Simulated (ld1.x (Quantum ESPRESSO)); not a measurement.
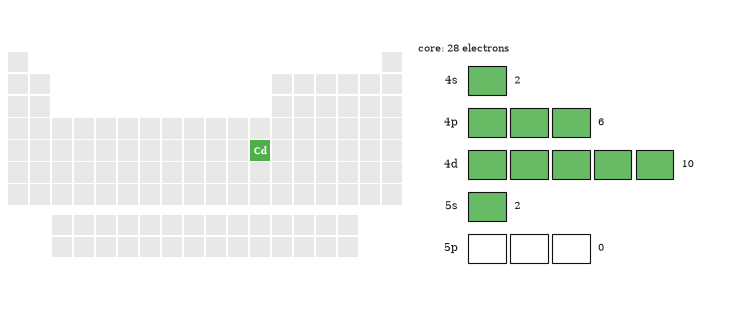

**Figure 1.** Left, the place of cadmium in the periodic table; right, the valence shells of the reference configuration: a box for each of the 2l + 1 orbitals, shaded by the share of the shell that is filled, with the electron count at the right. The shells are those of the unaltered input.

# Run report: Cd, pseudopotential generation

System: cadmium (Cd, Z = 48), core [Ar] 3d10, reference valence 4s2 4p6 4d10 5s2 5p0, valence charge 20. (This line and the method describe the unaltered input from which the odd one was made.)
Method: TM semilocal potential, PBE, scalar-relativistic, made with ld1.x (Quantum ESPRESSO) 7.5.

**The input**
```
 &input
   title='Cd', zed=48., rel=1, dft='PBE', iswitch=3, isic=1,
   config='[Kr] 4d10 4f-2 5s2 5p0',
   nld=4, rlderiv=1.70, eminld=-10.0, emaxld=5.0, deld=0.04
 /
 &inputp
   pseudotype=1, tm=.true., lloc=0,
   nlcc=.false.,
   file_pseudopw='Cd.pp', file_wfcaegen='ae.wfc', file_wfcncgen='nc.wfc'
 /
4
4P  2  1   6.00   0.00  1.25  1.25  0.0
4D  3  2  10.00   0.00  1.55  1.55  0.0
4F  4  3  -2.00  -0.05  1.35  1.35  0.0
4S  1  0   2.00   0.00  1.50  1.50  0.0
 &test
   configts(1)='4s2 4p6 4d10 5s2 5p0'
 /
```

Run as:
```bash
ld1.x < Cd.in > Cd.out
```

**Log**
```
     Program LD1 v.7.5

 %%%%%%%%%%%%%%%%%%%%%%%%%%%%%%%%%%%%%%%%%%%%%%%%%%%%%%%%%%%%%%%%%%%%%%%%%%%%%%
     Error in routine ld1_readin (1):
     SIC available with all-electron only
 %%%%%%%%%%%%%%%%%%%%%%%%%%%%%%%%%%%%%%%%%%%%%%%%%%%%%%%%%%%%%%%%%%%%%%%%%%%%%%

     stopping ...
```

**Outcome**

| quantity | value |
| --- | --- |
| outcome | refused by the program |
| hardware | 1 CPU thread, shared host |

**What went wrong**

The input is odd on purpose: self-interaction correction asked for in a generation. The generator stopped with the message “ld1_readin: SIC available with all-electron only”.

Time and hardware: the calculation behind this lasted 0.01 s of wall time on one thread (processor not recorded).
